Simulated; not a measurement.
# Amorphous Ga₂O₃: a cell of the computed structure

Amorphous Ga₂O₃ at 5.24 g/cm³. 80 atoms were held at 2800 K for 0.7 ps with the machine-learned potential MACE-MP-0b2 and cooled to 300 K within 2.7 ps, a quench that leaves the atoms little time to order. After that the atoms were relaxed with PBE in the fixed cell. The frame is the periodic cell; solids at its faces reach over the edge.

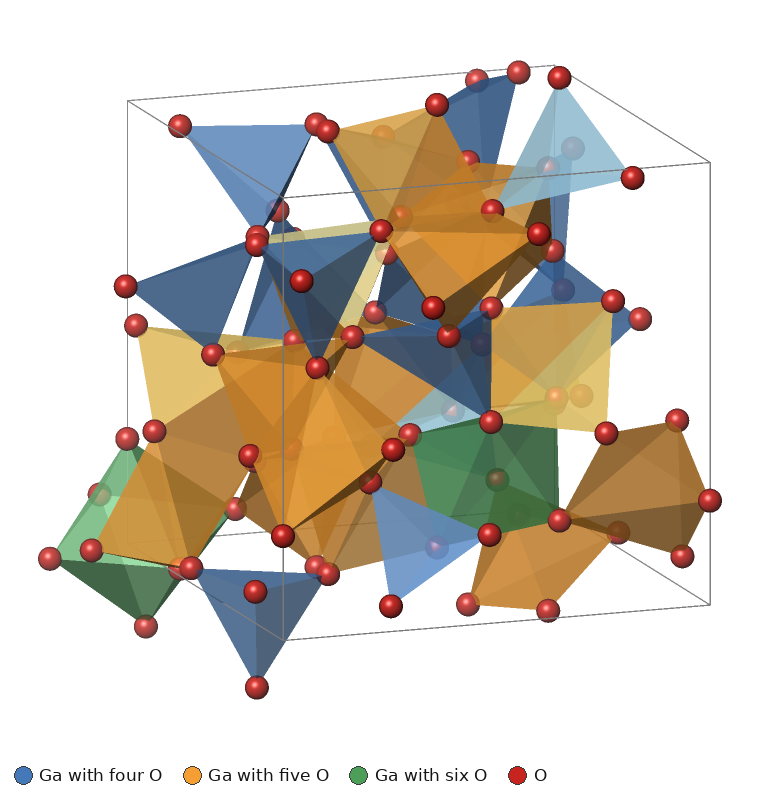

Each solid has a Ga atom inside and that atom's O neighbours at its corners; the colour tells how many there are. 16 of the 32 Ga atoms have five neighbours, 14 four and 2 six. Of the 135 pairs of neighbouring polyhedra, 113 share a corner and 22 an edge.

The run (relaxation of atoms, PBE, Ga2O3, 80 atoms, k-mesh 1×1×1, cutoff 420 eV) took 71 s on 4 threads of Arm Neoverse V2, shared host.
